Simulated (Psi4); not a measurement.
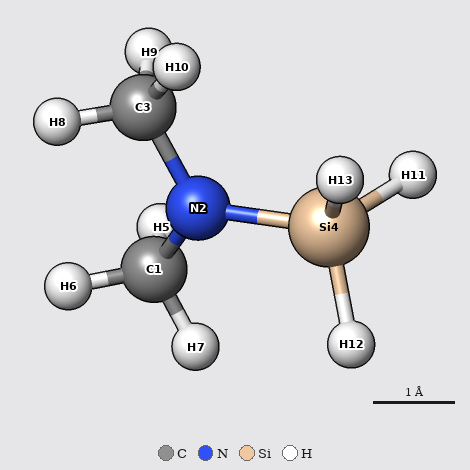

Fig. 1: The structure (ball-and-stick view, seen at a tilt; atoms are numbered from 1 in the order of the input).

**Property calculation, with input and output: C2H9NSi**

System: C2H9NSi, SMILES CN(C)[SiH3].
Method: PBE0/def2-SVP, RKS (Psi4 1.11).

The geometry comes from this level: PBE0-D4/def2-TZVP.

**The input (input.dat)**
```
memory 1600 mb

molecule {
  C     -0.853400     1.051500    -0.567400
  N     -0.064300     0.101400     0.176900
  C      1.257300     0.576800     0.503700
  Si    -0.404400    -1.580400     0.101900
  H     -0.416100     1.292500    -1.548500
  H     -0.947500     1.991500    -0.009400
  H     -1.860700     0.663700    -0.735400
  H      1.197400     1.509100     1.079000
  H      1.870100     0.778300    -0.388400
  H      1.787100    -0.156700     1.115700
  H      0.068700    -2.275300    -1.137100
  H     -1.879700    -1.752300     0.167000
  H      0.265600    -2.234700     1.256700
  symmetry c1
}

set puream true
set scf_type pk
set dft_radial_points 99
set dft_spherical_points 590
set d_convergence 0.01
set e_convergence 0.01

energy_value, wavefunction = energy('pbe0/def2-SVP', return_wfn=True)
oeprop(wavefunction, 'DIPOLE', 'QUADRUPOLE', 'MULLIKEN_CHARGES', 'LOWDIN_CHARGES')
```

Hardware: 1 thread of Intel Xeon @ 2.50GHz (Skylake/Cascade Lake), 16 GiB of memory available, shared host.

Command:
```bash
psi4 -i input.dat -o output.dat -n 1
```

**The program's output**
```
Psi4 1.11 release

   => Loading Basis Set <=

    Name: DEF2-SVP
    Role: ORBITAL
    Keyword: BASIS

         ---------------------------------------------------------
                                   SCF
                              RKS Reference
                        1 Threads,   1525 MiB Core
         ---------------------------------------------------------

  ==> Geometry <==

    Molecular point group: c1
    Full point group: C1

    Geometry (in Angstrom), charge = 0, multiplicity = 1:

       Center              X                  Y                   Z               Mass
    ------------   -----------------  -----------------  -----------------  -----------------
         C           -0.756373203371     1.363830832980    -0.625515919005    12.000000000000
         N            0.032726796629     0.413730832980     0.118784080995    14.003074004430
         C            1.354326796629     0.889130832980     0.445584080995    12.000000000000
         SI          -0.307373203371    -1.268069167020     0.043784080995    27.976926534650
         H           -0.319073203371     1.604830832980    -1.606615919005     1.007825032230
         H           -0.850473203371     2.303830832980    -0.067515919005     1.007825032230
         H           -1.763673203371     0.976030832980    -0.793515919005     1.007825032230
         H            1.294426796629     1.821430832980     1.020884080995     1.007825032230
         H            1.967126796629     1.090630832980    -0.446515919005     1.007825032230
         H            1.884126796629     0.155630832980     1.057584080995     1.007825032230
         H            0.165726796629    -1.962969167020    -1.195215919005     1.007825032230
         H           -1.782673203371    -1.439969167020     0.108884080995     1.007825032230
         H            0.362626796629    -1.922369167020     1.198584080995     1.007825032230

  Running in c1 symmetry.

  Rotational constants: A =      0.28248  B =      0.14920  C =      0.10549 [cm^-1]
  Rotational constants: A =   8468.53191  B =   4472.86750  C =   3162.38336 [MHz]
  Nuclear repulsion =  180.635291661471058

  Charge       = 0
  Multiplicity = 1
  Electrons    = 42
  Nalpha       = 21
  Nbeta        = 21

  ==> Algorithm <==

  SCF Algorithm Type is PK.
  DIIS enabled.
  MOM disabled.
  Fractional occupation disabled.
  Guess Type is SAD.
  Energy threshold   = 1.00e-02
  Density threshold  = 1.00e-02
  Integral threshold = 1.00e-12

  ==> Primary Basis <==

  Basis Set: DEF2-SVP
    Blend: DEF2-SVP
    Number of shells: 53
    Number of basis functions: 105
    Number of Cartesian functions: 109
    Spherical Harmonics?: true
    Max angular momentum: 2

  ==> DFT Potential <==

   => LibXC <=

    Version 7.1.2

   => Composite Functional: PBE0 <=

    PBE0 Hyb-GGA Exchange-Correlation Functional

    Deriv               =              1
    GGA                 =           TRUE
    Meta                =          FALSE

    Exchange Hybrid     =           TRUE
    MP2 Hybrid          =          FALSE

   => Exchange Functionals <=

    0.7500   Perdew, Burke & Ernzerhof

   => Exact (HF) Exchange <=

    0.2500               HF

   => Correlation Functionals <=

    1.0000   Perdew, Burke & Ernzerhof

   => LibXC Density Thresholds  <==

    XC_HYB_GGA_XC_PBEH:  1.00E-15

   => Molecular Quadrature <=

    Radial Scheme          =       TREUTLER
    Pruning Scheme         =           NONE
    Nuclear Scheme         =       TREUTLER

    Blocking Scheme        =         OCTREE
    BS radius alpha        =              1
    Pruning alpha          =              1
    Radial Points          =             99
    Spherical Points       =            590
    Total Points           =         712431
    Total Blocks           =           4985
    Max Points             =            256
    Max Functions          =            104
    Weights Tolerance      =       1.00E-15

  ==> Integral Setup <==

  Using in-core PK algorithm.
   Calculation information:
      Number of atoms:                  13
      Number of AO shells:              53
      Number of primitives:             99
      Number of atomic orbitals:       109
      Number of basis functions:       105

      Integral cutoff                 1.00e-12
      Number of threads:                 1

  Performing in-core PK
  Using 30974790 doubles for integral storage.
  We computed 971567 shell quartets total.
  Whereas there are 1024596 unique shell quartets.

  ==> DiskJK: Disk-Based J/K Matrices <==

    J tasked:                  Yes
    K tasked:                  Yes
    wK tasked:                  No
    Memory [MiB]:              927
    Schwarz Cutoff:          1E-12

  Cached 12.5% of DFT collocation blocks in 0.208 [GiB].

  Minimum eigenvalue in the overlap matrix is 7.1511431044E-03.
  Reciprocal condition number of the overlap matrix is 1.1726763454E-03.
    Using symmetric orthogonalization.

  ==> Pre-Iterations <==

  SCF Guess: Superposition of Atomic Densities via on-the-fly atomic UHF (no occupation information).

   -------------------------
    Irrep   Nso     Nmo
   -------------------------
     A        105     105
   -------------------------
    Total     105     105
   -------------------------

  ==> Iterations <==

                        Total Energy        Delta E     RMS |[F,P]|

   @RKS iter SAD:  -424.91901154273756   -4.24919e+02   0.00000e+00
   @RKS iter   1:  -425.11701361280848   -1.98002e-01   6.73798e-03 DIIS/ADIIS
   @RKS iter   2:  -424.87639566405426    2.40618e-01   9.38608e-03 DIIS/ADIIS
   @RKS iter   3:  -425.37866536201443   -5.02270e-01   1.36809e-03 DIIS/ADIIS
   @RKS iter   4:  -425.38704688118895   -8.38152e-03   3.95069e-04 DIIS/ADIIS
  Energy and wave function converged.

  ==> Post-Iterations <==

   Electrons on quadrature grid:
      Ntotal   =   42.0000003831 ; deviation = 3.831e-07

    Orbital Energies [Eh]
    ---------------------

    Doubly Occupied:

       1A    -66.245390     2A    -14.379210     3A    -10.254077
       4A    -10.254068     5A     -5.335477     6A     -3.673432
       7A     -3.672672     8A     -3.671930     9A     -0.919938
      10A     -0.725118    11A     -0.646104    12A     -0.548408
      13A     -0.470547    14A     -0.467769    15A     -0.461877
      16A     -0.401547    17A     -0.384547    18A     -0.364932
      19A     -0.348994    20A     -0.348470    21A     -0.231076

    Virtual:

      22A      0.037697    23A      0.073693    24A      0.084756
      25A      0.098484    26A      0.118616    27A      0.123110
      28A      0.140640    29A      0.141785    30A      0.163890
      31A      0.177387    32A      0.199270    33A      0.246452
      34A      0.273974    35A      0.329886    36A      0.355374
      37A      0.362672    38A      0.423880    39A      0.467936
      40A      0.475560    41A      0.476853    42A      0.503057
      43A      0.575512    44A      0.576607    45A      0.601477
      46A      0.632602    47A      0.637744    48A      0.652094
      49A      0.656452    50A      0.667671    51A      0.690686
      52A      0.693975    53A      0.703505    54A      0.717133
      55A      0.783549    56A      0.870458    57A      0.899214
      58A      0.923979    59A      0.964472    60A      0.966784
      61A      1.020666    62A      1.127462    63A      1.127666
      64A      1.190083    65A      1.357429    66A      1.392933
      67A      1.434408    68A      1.525188    69A      1.539515
      70A      1.550707    71A      1.560156    72A      1.569818
      73A      1.691632    74A      1.706435    75A      1.726791
      76A      1.766229    77A      1.785344    78A      1.809745
      79A      1.811105    80A      1.840066    81A      1.853577
      82A      1.857656    83A      1.874739    84A      1.960968
      85A      2.015433    86A      2.027981    87A      2.198080
      88A      2.201535    89A      2.219174    90A      2.221316
      91A      2.270615    92A      2.308964    93A      2.379797
      94A      2.442154    95A      2.553949    96A      2.654248
      97A      2.666993    98A      2.687109    99A      2.774391
     100A      2.908591   101A      2.909642   102A      2.986418
     103A      3.024813   104A      3.107257   105A      3.114799

    Final Occupation by Irrep:
              A
    DOCC [    21 ]
    NA   [    21 ]
    NB   [    21 ]

  @RKS Final Energy:  -425.38704688118895

   => Energetics <=

    Nuclear Repulsion Energy =            180.6352916614710580
    One-Electron Energy =                -942.0437195311883443
    Two-Electron Energy =                 367.6567386732992873
    DFT Exchange-Correlation Energy =     -31.6353576847708844
    Empirical Dispersion Energy =           0.0000000000000000
    VV10 Nonlocal Energy =                  0.0000000000000000
    Total Energy =                       -425.3870468811889509

Computation Completed

Properties will be evaluated at   0.000000,   0.000000,   0.000000 [a0]

Properties computed using the SCF density matrix

 Multipole Moments:

 ------------------------------------------------------------------------------------
     Multipole            Electronic (a.u.)      Nuclear  (a.u.)        Total (a.u.)
 ------------------------------------------------------------------------------------

 L = 1.  Multiply by 2.5417464519 to convert [e a0] to [Debye]
 Dipole X            :         -0.7644914            0.8914319            0.1269405
 Dipole Y            :         -2.0387970            2.4339578            0.3951608
 Dipole Z            :          0.6024039           -0.6775964           -0.0751925
 Magnitude           :                                                    0.4218054

 ------------------------------------------------------------------------------------

	total time  =         21 seconds =       0.35 minutes

Properties will be evaluated at   0.000000,   0.000000,   0.000000 [a0]
OEProp: No title given, name of density matrix used for the following properties is 'SCF density'

 Multipole Moments:

 ------------------------------------------------------------------------------------
     Multipole            Electronic (a.u.)      Nuclear  (a.u.)        Total (a.u.)
 ------------------------------------------------------------------------------------

 L = 1.  Multiply by 2.5417464519 to convert [e a0] to [Debye]
 Dipole X            :         -0.7644914            0.8914319            0.1269405
 Dipole Y            :         -2.0387970            2.4339578            0.3951608
 Dipole Z            :          0.6024039           -0.6775964           -0.0751925
 Magnitude           :                                                    0.4218054

 L = 2.  Multiply by 1.3450342976 to convert [e a0^2] to [Debye ang]
 Quadrupole XX       :       -140.3289583          114.7583377          -25.5706206
 Quadrupole XY       :        -31.1532776           31.1944520            0.0411744
 Quadrupole XZ       :        -37.6281781           38.3749256            0.7467475
 Quadrupole YY       :       -249.6906968          223.5595757          -26.1311211
 Quadrupole YZ       :         18.2948328          -18.7867488           -0.4919160
 Quadrupole ZZ       :        -70.1612159           43.2706082          -26.8906077
 Traceless XX        :         13.0646654          -12.4378362            0.6268292
 Traceless YY        :        -96.2970731           96.3634018            0.0663287
 Traceless ZZ        :         83.2324077          -83.9255656           -0.6931579

 ------------------------------------------------------------------------------------
  Mulliken Charges: (a.u.)
   Center  Symbol    Alpha    Beta     Spin     Total
       1     C     2.95460  2.95460  0.00000  0.09080
       2     N     3.78034  3.78034  0.00000 -0.56068
       3     C     2.95461  2.95461  0.00000  0.09079
       4    SI     6.77653  6.77653  0.00000  0.44695
       5     H     0.48581  0.48581  0.00000  0.02838
       6     H     0.48307  0.48307  0.00000  0.03385
       7     H     0.47924  0.47924  0.00000  0.04151
       8     H     0.48307  0.48307  0.00000  0.03386
       9     H     0.48580  0.48580  0.00000  0.02840
      10     H     0.47924  0.47924  0.00000  0.04152
      11     H     0.54967  0.54967  0.00000 -0.09935
      12     H     0.54401  0.54401  0.00000 -0.08802
      13     H     0.54401  0.54401  0.00000 -0.08802

   Total alpha = 21.00000, Total beta = 21.00000, Total charge = -0.00000

  Lowdin Charges: (a.u.)
   Center  Symbol    Alpha    Beta     Spin     Total
       1     C     2.99407  2.99407  0.00000  0.01185
       2     N     3.62704  3.62704  0.00000 -0.25408
       3     C     2.99407  2.99407  0.00000  0.01186
       4    SI     6.78433  6.78433  0.00000  0.43134
       5     H     0.49474  0.49474  0.00000  0.01052
       6     H     0.49033  0.49033  0.00000  0.01934
       7     H     0.48716  0.48716  0.00000  0.02569
       8     H     0.49033  0.49033  0.00000  0.01934
       9     H     0.49473  0.49473  0.00000  0.01053
      10     H     0.48716  0.48716  0.00000  0.02569
      11     H     0.55762  0.55762  0.00000 -0.11524
      12     H     0.54921  0.54921  0.00000 -0.09841
      13     H     0.54921  0.54921  0.00000 -0.09842

  Total alpha = 21.00000, Total beta = 21.00000, Total charge = -0.00000

    Psi4 run time: 0:00:21.33
```

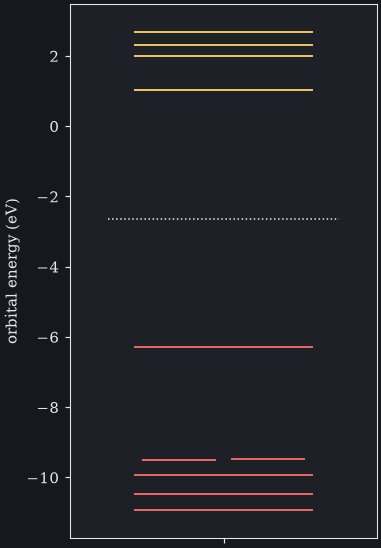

Fig. 2: Orbital energies near the frontier; the dotted line parts filled from empty levels, and levels within 0.02 eV of each other stand side by side. Highest filled −6.29 eV, lowest empty 1.03 eV, 7.32 eV apart.

**Key numbers**

| quantity | value |
| --- | --- |
| outcome | converged |
| total energy | −425.387047 hartree |
| basis functions | 105 |
| HOMO | −6.29 eV |
| LUMO | 1.03 eV |
| dipole moment | 1.07 D |
| wall time | 23 s |
| peak memory | 0.71 GiB |

**Notes**

These settings are looser than, or depart from, a standard set-up, so the numbers are not reference values for this system.
